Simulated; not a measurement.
# A breaking trace: apex to apex contact, between Cu (111) faces with pyramids, part 7 of 7

Wanted: the geometry, energy and conductance at each step of a pull.

DFT PBE, plane waves, PAW; relaxation of a junction, electrodes held but for their tips (the session's first sound run).

So far, conductance of the junction (G₀): step 3 (transmission between the leads, displacement 0 Å) 0.973; step 9 (displacement 0.9 Å) 0.667; step 11 (displacement 1.2 Å) 0.443; step 13 (displacement 1.5 Å) 0.268; step 15 (displacement 1.9 Å) 0.131.

### 16. Relaxing the junction, displacement 2.4 Å

This step: DFT PBE, plane waves, PAW; relaxation of a junction, electrodes held but for their tips.

The electrodes are moved to a displacement of 2.4 Å, starting from the last relaxed geometry, with the added length put in thirds behind each tip atom and into one gap between the tips; the free atoms then relax.

The cell differs from the one that the last finished run ended in (c 22.779 → 23.279 Å).

File input.yaml:

```yaml
crystal:
  lattice:
    - [7.7003928471, 0.0, 0.0]
    - [3.8501964236, 6.6687358247, 0.0]
    - [0.0, 0.0, 23.2787417418]
  atoms:
    - { symbol: Cu, position: [0.722222222, 0.722222222, 0.0] }
    - { symbol: Cu, position: [0.722222222, 0.055555556, 0.0] }
    - { symbol: Cu, position: [0.722222222, 0.388888889, 0.0] }
    - { symbol: Cu, position: [0.055555556, 0.722222222, 0.0] }
    - { symbol: Cu, position: [0.055555556, 0.055555556, 0.0] }
    - { symbol: Cu, position: [0.055555556, 0.388888889, 0.0] }
    - { symbol: Cu, position: [0.388888889, 0.722222222, 0.0] }
    - { symbol: Cu, position: [0.388888889, 0.055555556, 0.0] }
    - { symbol: Cu, position: [0.388888889, 0.388888889, 0.0] }
    - { symbol: Cu, position: [0.833333333, 0.833333333, 0.090029844] }
    - { symbol: Cu, position: [0.833333333, 0.166666667, 0.090029844] }
    - { symbol: Cu, position: [0.833333333, 0.5, 0.090029844] }
    - { symbol: Cu, position: [0.166666667, 0.833333333, 0.090029844] }
    - { symbol: Cu, position: [0.166666667, 0.166666667, 0.090029844] }
    - { symbol: Cu, position: [0.166666667, 0.5, 0.090029844] }
    - { symbol: Cu, position: [0.5, 0.833333333, 0.090029844] }
    - { symbol: Cu, position: [0.5, 0.166666667, 0.090029844] }
    - { symbol: Cu, position: [0.5, 0.5, 0.090029844] }
    - { symbol: Cu, position: [0.944444444, 0.944444444, 0.180059687] }
    - { symbol: Cu, position: [0.944444444, 0.277777778, 0.180059687] }
    - { symbol: Cu, position: [0.944444444, 0.611111111, 0.180059687] }
    - { symbol: Cu, position: [0.277777778, 0.944444444, 0.180059687] }
    - { symbol: Cu, position: [0.277777778, 0.277777778, 0.180059687] }
    - { symbol: Cu, position: [0.277777778, 0.611111111, 0.180059687] }
    - { symbol: Cu, position: [0.611111111, 0.944444444, 0.180059687] }
    - { symbol: Cu, position: [0.611111111, 0.277777778, 0.180059687] }
    - { symbol: Cu, position: [0.611111111, 0.611111111, 0.180059687] }
    - { symbol: Cu, position: [0.391369201, 0.391369201, 0.264707452] }
    - { symbol: Cu, position: [0.717261599, 0.391369201, 0.264707452] }
    - { symbol: Cu, position: [0.391369201, 0.717261599, 0.264707452] }
    - { symbol: Cu, position: [0.5, 0.5, 0.35497333] }
    - { symbol: Cu, position: [0.5, 0.5, 0.554996826] }
    - { symbol: Cu, position: [0.608630799, 0.608630799, 0.645262704] }
    - { symbol: Cu, position: [0.282738401, 0.608630799, 0.645262704] }
    - { symbol: Cu, position: [0.608630799, 0.282738401, 0.645262704] }
    - { symbol: Cu, position: [0.388888889, 0.388888889, 0.72991047] }
    - { symbol: Cu, position: [0.388888889, 0.722222222, 0.72991047] }
    - { symbol: Cu, position: [0.388888889, 0.055555556, 0.72991047] }
    - { symbol: Cu, position: [0.722222222, 0.388888889, 0.72991047] }
    - { symbol: Cu, position: [0.722222222, 0.722222222, 0.72991047] }
    - { symbol: Cu, position: [0.722222222, 0.055555556, 0.72991047] }
    - { symbol: Cu, position: [0.055555556, 0.388888889, 0.72991047] }
    - { symbol: Cu, position: [0.055555556, 0.722222222, 0.72991047] }
    - { symbol: Cu, position: [0.055555556, 0.055555556, 0.72991047] }
    - { symbol: Cu, position: [0.5, 0.5, 0.819940312] }
    - { symbol: Cu, position: [0.5, 0.833333333, 0.819940312] }
    - { symbol: Cu, position: [0.5, 0.166666667, 0.819940312] }
    - { symbol: Cu, position: [0.833333333, 0.5, 0.819940312] }
    - { symbol: Cu, position: [0.833333333, 0.833333333, 0.819940312] }
    - { symbol: Cu, position: [0.833333333, 0.166666667, 0.819940312] }
    - { symbol: Cu, position: [0.166666667, 0.5, 0.819940312] }
    - { symbol: Cu, position: [0.166666667, 0.833333333, 0.819940312] }
    - { symbol: Cu, position: [0.166666667, 0.166666667, 0.819940312] }
    - { symbol: Cu, position: [0.611111111, 0.611111111, 0.909970156] }
    - { symbol: Cu, position: [0.611111111, 0.944444444, 0.909970156] }
    - { symbol: Cu, position: [0.611111111, 0.277777778, 0.909970156] }
    - { symbol: Cu, position: [0.944444444, 0.611111111, 0.909970156] }
    - { symbol: Cu, position: [0.944444444, 0.944444444, 0.909970156] }
    - { symbol: Cu, position: [0.944444444, 0.277777778, 0.909970156] }
    - { symbol: Cu, position: [0.277777778, 0.611111111, 0.909970156] }
    - { symbol: Cu, position: [0.277777778, 0.944444444, 0.909970156] }
    - { symbol: Cu, position: [0.277777778, 0.277777778, 0.909970156] }
kpoints:
  mp_grid: { grid: [2, 2, 1] }
scf:
  occupations: { method: fermi_dirac, width: 0.1 }
hamiltonian:
  xc: pbe
relax:
  constraints:
    - { sites: [0, 1, 2, 3, 4, 5, 6, 7, 8, 9, 10, 11, 12, 13, 14, 15, 16, 17, 18, 19, 20, 21, 22, 23, 24, 25, 26, 35, 36, 37, 38, 39, 40, 41, 42, 43, 44, 45, 46, 47, 48, 49, 50, 51, 52, 53, 54, 55, 56, 57, 58, 59, 60, 61] }
  f_tol: 0.05
  max_steps: 45
```

Command:

```bash
dft run input.yaml --threads 16 --pin off --max-ram 61440MiB --backend cuda --events-out ev --progress --plain --runs-dir out --max-vram 78GiB
```

Numbers of over 12 decimals in the logs are rounded to 6 here.

The program printed:

```text
[...]
Crystal: 62 atoms, lattice volume = 1195.407 Å³
Basis set: ecut = 420 eV, 23363 PW (Γ), exchange–correlation on 108×108×320 points (8 copies of the dense FFT grid, shifted against one another)
Bands: 707, of which v1, the nominal top of the filled ones, is band 589 counted from 1 (588 counted from 0)
Symmetry: 12 space group operations
[...]
k-points: 2 of 4
[...]
- { symbol: Cu, position: [0.388889, 0.722222, 1.4516128621713897e-10] }
    - { symbol: Cu, position: [0.388889, 0.055556, 1.4516128621713897e-10] }
    - { symbol: Cu, position: [0.388889, 0.388889, 1.4516128621713897e-10] }
    - { symbol: Cu, position: [0.833333, 0.833333, 0.090030] }
    - { symbol: Cu, position: [0.833333333, 0.166667, 0.090030] }
[...]
- { symbol: Cu, position: [0.944444444, 0.277778, 0.909970] }
    - { symbol: Cu, position: [0.277777778, 0.611111, 0.909970] }
    - { symbol: Cu, position: [0.277778, 0.944444, 0.909970] }
    - { symbol: Cu, position: [0.277778, 0.277778, 0.909970] }
[key lines of the parts left out:]
SCF converged after 8 iterations
```

Run time: 4.4 s. Hardware: 1 × NVIDIA GB200 with 16 threads of Arm Neoverse V2, shared host; peak memory 1.6 GiB; 9.1 s of CPU time.

The largest force component on a free atom ends at 0.014 eV/Å, under the limit of 0.05. The apex atoms end 5.03 Å apart.

### 17. The series together

Times are for 1 × NVIDIA GB200 with 16 threads of Arm Neoverse V2, shared host. The series side by side:

```csv
no.,displacement (Å),energy at zero smearing less the lowest (eV),time,memory (GiB)
1,0,0,3.4 s,1.6
2,0.3,0.1614,2.7 s,1.5
3,0.6,0.3925,3.5 s,1.5
4,0.9,0.6160,5.4 s,1.5
5,1.2,0.7569,5.1 s,1.5
6,1.5,0.8291,3.7 s,1.5
7,1.9,0.8749,3.7 s,1.5
8,2.4,0.8891,4.4 s,1.6
```

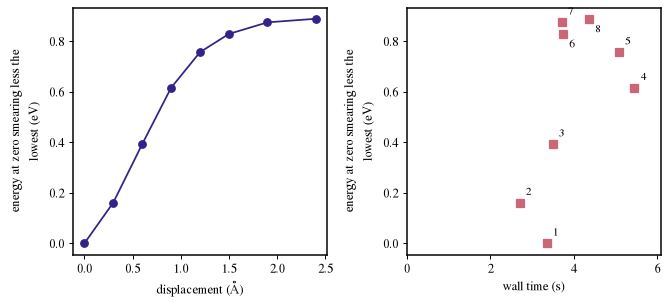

The series as plots; the last panel sets the first result against cost, with the runs numbered as in the table.

### 18. Transmission between the leads, displacement 2.4 Å

This step: DFT PBE, plane waves, PAW; transmission of a junction between electrodes.

The transmission is computed for this geometry in the same way.

File input.yaml:

```yaml
crystal:
  lattice:
    - [7.7003928471, 0.0, 0.0]
    - [3.8501964236, 6.6687358247, 0.0]
    - [0.0, 0.0, 23.2787417418]
  atoms:
    - { symbol: Cu, position: [0.722222222, 0.722222222, 1.0e-10] }
    - { symbol: Cu, position: [0.722222222, 0.055555556, 1.0e-10] }
    - { symbol: Cu, position: [0.722222222, 0.388888889, 1.0e-10] }
    - { symbol: Cu, position: [0.055555556, 0.722222222, 1.0e-10] }
    - { symbol: Cu, position: [0.0555555557, 0.0555555557, 1.0e-10] }
    - { symbol: Cu, position: [0.0555555557, 0.3888888887, 1.0e-10] }
    - { symbol: Cu, position: [0.388888889, 0.722222222, 1.0e-10] }
    - { symbol: Cu, position: [0.3888888887, 0.0555555557, 1.0e-10] }
    - { symbol: Cu, position: [0.388888889, 0.388888889, 1.0e-10] }
    - { symbol: Cu, position: [0.8333333333, 0.8333333333, 0.0900298441] }
    - { symbol: Cu, position: [0.833333333, 0.166666667, 0.0900298441] }
    - { symbol: Cu, position: [0.833333333, 0.5, 0.0900298441] }
    - { symbol: Cu, position: [0.166666667, 0.833333333, 0.0900298441] }
    - { symbol: Cu, position: [0.1666666667, 0.1666666667, 0.0900298441] }
    - { symbol: Cu, position: [0.166666667, 0.5, 0.0900298441] }
    - { symbol: Cu, position: [0.5, 0.833333333, 0.0900298441] }
    - { symbol: Cu, position: [0.5, 0.166666667, 0.0900298441] }
    - { symbol: Cu, position: [0.5, 0.5, 0.0900298441] }
    - { symbol: Cu, position: [0.9444444443, 0.9444444443, 0.1800596866] }
    - { symbol: Cu, position: [0.944444444, 0.277777778, 0.1800596866] }
    - { symbol: Cu, position: [0.9444444443, 0.6111111113, 0.1800596866] }
    - { symbol: Cu, position: [0.277777778, 0.944444444, 0.1800596866] }
    - { symbol: Cu, position: [0.277777778, 0.277777778, 0.1800596866] }
    - { symbol: Cu, position: [0.277777778, 0.611111111, 0.1800596866] }
    - { symbol: Cu, position: [0.6111111113, 0.9444444443, 0.1800596866] }
    - { symbol: Cu, position: [0.611111111, 0.277777778, 0.1800596866] }
    - { symbol: Cu, position: [0.611111111, 0.611111111, 0.1800596866] }
    - { symbol: Cu, position: [0.3912607881, 0.3912607881, 0.2646044825] }
    - { symbol: Cu, position: [0.7174784239, 0.3912607881, 0.2646044825] }
    - { symbol: Cu, position: [0.3912607881, 0.7174784239, 0.2646044825] }
    - { symbol: Cu, position: [0.5, 0.5, 0.3470353368] }
    - { symbol: Cu, position: [0.5, 0.5, 0.5629348195] }
    - { symbol: Cu, position: [0.6087392119, 0.6087392119, 0.6453656738] }
    - { symbol: Cu, position: [0.2825215761, 0.6087392119, 0.6453656738] }
    - { symbol: Cu, position: [0.6087392119, 0.2825215761, 0.6453656738] }
    - { symbol: Cu, position: [0.388888889, 0.388888889, 0.7299104696] }
    - { symbol: Cu, position: [0.388888889, 0.722222222, 0.7299104696] }
    - { symbol: Cu, position: [0.3888888887, 0.0555555557, 0.7299104696] }
    - { symbol: Cu, position: [0.722222222, 0.388888889, 0.7299104696] }
    - { symbol: Cu, position: [0.722222222, 0.722222222, 0.7299104696] }
    - { symbol: Cu, position: [0.722222222, 0.055555556, 0.7299104696] }
    - { symbol: Cu, position: [0.0555555557, 0.3888888887, 0.7299104696] }
    - { symbol: Cu, position: [0.055555556, 0.722222222, 0.7299104696] }
    - { symbol: Cu, position: [0.0555555557, 0.0555555557, 0.7299104696] }
    - { symbol: Cu, position: [0.5, 0.5, 0.8199403121] }
    - { symbol: Cu, position: [0.5, 0.833333333, 0.8199403121] }
    - { symbol: Cu, position: [0.5, 0.166666667, 0.8199403121] }
    - { symbol: Cu, position: [0.833333333, 0.5, 0.8199403121] }
    - { symbol: Cu, position: [0.8333333333, 0.8333333333, 0.8199403121] }
    - { symbol: Cu, position: [0.833333333, 0.166666667, 0.8199403121] }
    - { symbol: Cu, position: [0.166666667, 0.5, 0.8199403121] }
    - { symbol: Cu, position: [0.166666667, 0.833333333, 0.8199403121] }
    - { symbol: Cu, position: [0.1666666667, 0.1666666667, 0.8199403121] }
    - { symbol: Cu, position: [0.611111111, 0.611111111, 0.9099701561] }
    - { symbol: Cu, position: [0.6111111113, 0.9444444443, 0.9099701561] }
    - { symbol: Cu, position: [0.611111111, 0.277777778, 0.9099701561] }
    - { symbol: Cu, position: [0.9444444443, 0.6111111113, 0.9099701561] }
    - { symbol: Cu, position: [0.9444444443, 0.9444444443, 0.9099701561] }
    - { symbol: Cu, position: [0.944444444, 0.277777778, 0.9099701561] }
    - { symbol: Cu, position: [0.277777778, 0.611111111, 0.9099701561] }
    - { symbol: Cu, position: [0.277777778, 0.944444444, 0.9099701561] }
    - { symbol: Cu, position: [0.277777778, 0.277777778, 0.9099701561] }
kpoints:
  mp_grid: { grid: [4, 4, 1] }
scf:
  occupations: { method: fermi_dirac, width: 0.1 }
hamiltonian:
  xc: pbe
output:
  transmission:
    leads: [[53, 0]]
    e_range: [-0.42, 0.42]
    de: 0.035
    kmesh: [4, 4]
  write_potential: true
  write_density: true
  volumetric_format: npy
```

The program printed:

```text
[...]
Crystal: 62 atoms, lattice volume = 1195.407 Å³
Basis set: ecut = 420 eV, 23363 PW (Γ)
Bands: 707, of which v1, the nominal top of the filled ones, is band 589 counted from 1 (588 counted from 0)
Symmetry: 12 space group operations
[...]
k-points: 4 of 16
[...]
transmission: 120 of 120 steps passed
[...]
SCF converged after 11 iterations
[...]
--- Transmission ---
  basis      : 451 plane waves across, 30 finite elements along
  points     : 4, standing for a mesh of 4 x 4
  on the GPU : 4 of these points
[...]
filled         : 23.1 meV over the level at which it is neutral
    channels       : 7.312500e0 a spin
[...]
junction   : crystal 0 to crystal 0, -0.35 to 20.83 Å
    transmission   : 4.448252e-2 a spin
[...]
resistance     : 1.3743e-1 Ω µm² beyond half of each lead's own
```

Run time: 44 s. Hardware: 1 × NVIDIA GB200 with 16 threads; peak memory 4.9 GiB.

The conductance is 0.0479 G₀. The conductance is 0.37 times that of the last run that gave one. The lead's Hamiltonian steps by 34.9 meV, which the program calls too much for a lead. The largest term of the program's error estimate is 26 %, from the steps of its leads' Hamiltonians or their offsets.

### 19. The series together

Times are for 1 × NVIDIA GB200 with 16 threads of Arm Neoverse V2, shared host. The series side by side:

```csv
no.,displacement (Å),conductance at 300 K (G₀),time,memory (GiB)
1,0,0.9734,34 s,4.8
2,0.3,0.9191,33 s,4.9
3,0.6,0.8379,2.3 min,8.7
4,0.9,0.6670,48 s,4.8
5,1.2,0.4432,43 s,4.9
6,1.5,0.2683,39 s,4.9
7,1.9,0.1309,35 s,4.9
8,2.4,0.04791,44 s,4.9
```

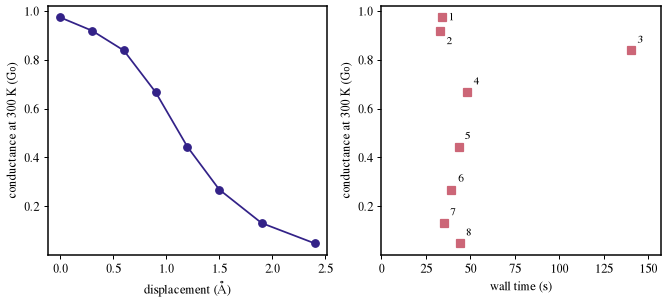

The series as plots; the last panel sets the first result against cost, with the runs numbered as in the table.

The runs together. Table of transmission by energy, zero at the Fermi level:

```csv
energy (eV),0,0.3,0.9,1.2,1.9,2.4
-0.420,0.994,0.968,0.714,0.447,0.118,0.0400
-0.315,0.976,0.953,0.767,0.516,0.150,0.0527
-0.210,0.929,0.917,0.813,0.607,0.209,0.0781
-0.105,0.760,0.795,0.845,0.591,0.168,0.0608
-0.035,1.00,0.972,0.679,0.441,0.126,0.0457
0.000,1.00,0.946,0.630,0.420,0.123,0.0445
0.105,0.928,0.854,0.638,0.440,0.137,0.0512
0.210,0.907,0.841,0.650,0.462,0.153,0.0583
0.315,0.909,0.849,0.666,0.484,0.169,0.0664
0.420,0.924,0.866,0.685,0.506,0.184,0.0745
```

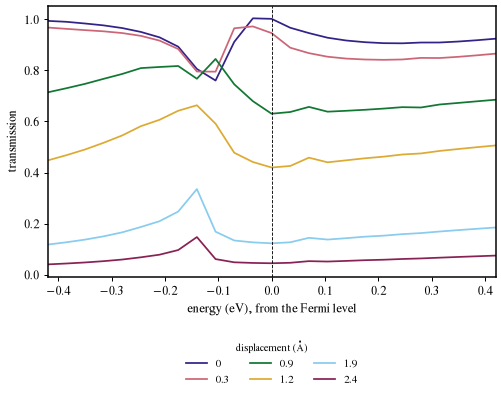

Transmission against energy.

### 20. Summary of results

```yaml
conductance_at_0_a: 0.973 G₀
conductance_at_0p3_a: 0.919 G₀
conductance_at_0p6_a: 0.838 G₀
conductance_at_0p9_a: 0.667 G₀
conductance_at_1p2_a: 0.443 G₀
conductance_at_1p5_a: 0.268 G₀
conductance_at_1p9_a: 0.131 G₀
conductance_at_2p4_a: 0.0479 G₀
largest_mean_force_between_two_steps_from_the_relaxed_energies: 1.23 nN
```

Along the trace the conductance goes from 0.973 G₀ to 0.0479 G₀. The mean force, from the relaxations' energies at zero smearing, peaks at 1.23 nN between 0.3 and 0.6 Å and falls to 0.05 nN by the last step, so the contact gives way after its peak and the current then tunnels. Over the last step the conductance falls by a factor 2.7 while the apex atoms part by 0.54 Å, or 1.9 per Å; vacuum tunnelling through a barrier of 4 to 5 eV gives about 2 per Å. From the first step to the last, the distance that grows most is that between the two tip atoms, from 2.43 to 5.03 Å. Only 8 atoms are free, and every relaxation keeps 12 symmetry operations or more, which bars some slips and sideways moves. On the relaxations' thin mesh such forces are good to some tenths of a nN. Each step is relaxed from the one before without thermal motion; a real trace also samples thermal rearrangements. Transport is coherent and elastic here: the atoms are frozen, so scattering by vibrations plays no part. The free region is short: held atoms still bear up to 0.4 eV/Å after a relaxation. In 8 runs the program finds the step of the lead's Hamiltonian too large, so longer leads may change the transmission. One term of the program's error estimate for a conductance, of a junction or of the perfect wire, reaches 121 % in this session.

[Logs are printed without paths, hosts, clocks, repeated set-up lines and the standing remarks that a program may print on its own settings, such as how far it seeks lower states.]

[Hosts, paths, dates, database ids (printed as entryN), source tags and the programs' standing remarks are cut or masked in the printed files.]
